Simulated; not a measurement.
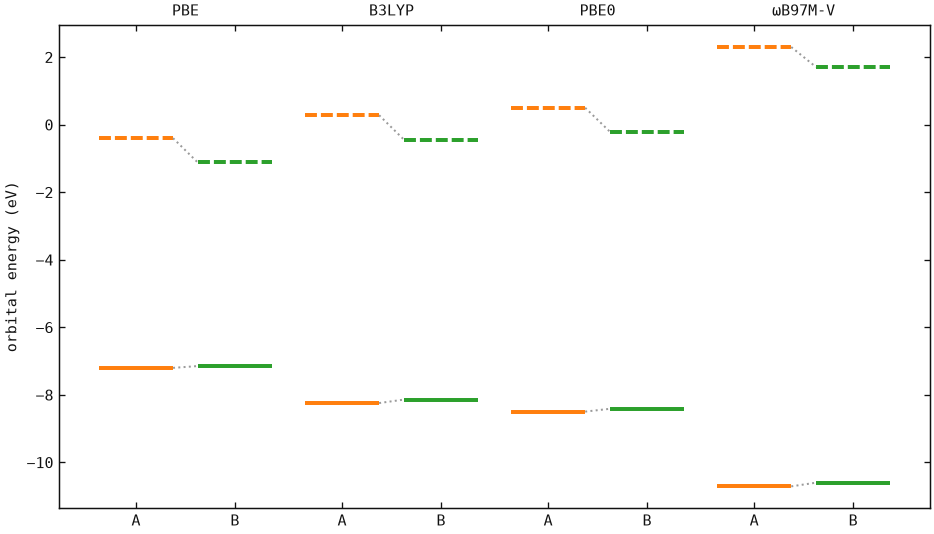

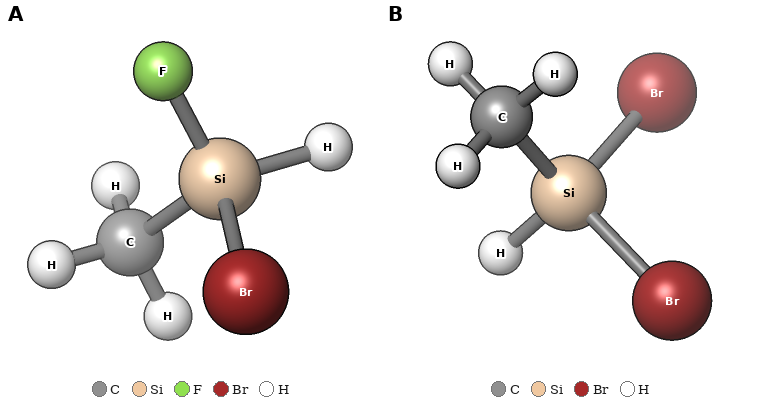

One change: A, CH₄BrFSi (SMILES C[Si@@H](F)Br), becomes B, CH₄Br₂Si (SMILES C[SiH](Br)Br). F on Si is replaced by Br. HOMO (solid) and LUMO (dashed) computed in def2-TZVPP at PBE0-D4/def2-TZVP geometries, both minima by their frequencies, gas phase. Empty levels above zero depend strongly on the basis.

What does the change do to HOMO and LUMO?

PBE: the HOMO rises by 0.05 eV, the LUMO falls by 0.72 eV, and the separation goes from 6.80 to 6.03 eV. B3LYP: the HOMO rises by 0.10 eV, the LUMO falls by 0.72 eV, and the separation goes from 8.52 to 7.70 eV. PBE0: the HOMO rises by 0.08 eV, the LUMO falls by 0.71 eV, and the separation goes from 9.00 to 8.21 eV. ωB97M-V: the HOMO rises by 0.11 eV, the LUMO falls by 0.59 eV, and the separation goes from 13.01 to 12.31 eV.

Do the functionals agree on the effect?

They agree on the direction for both levels; the HOMO shift lies between 0.05 and 0.11 eV and the LUMO shift between −0.72 and −0.59 eV, while the separations themselves differ by up to 6.3 eV between functionals.
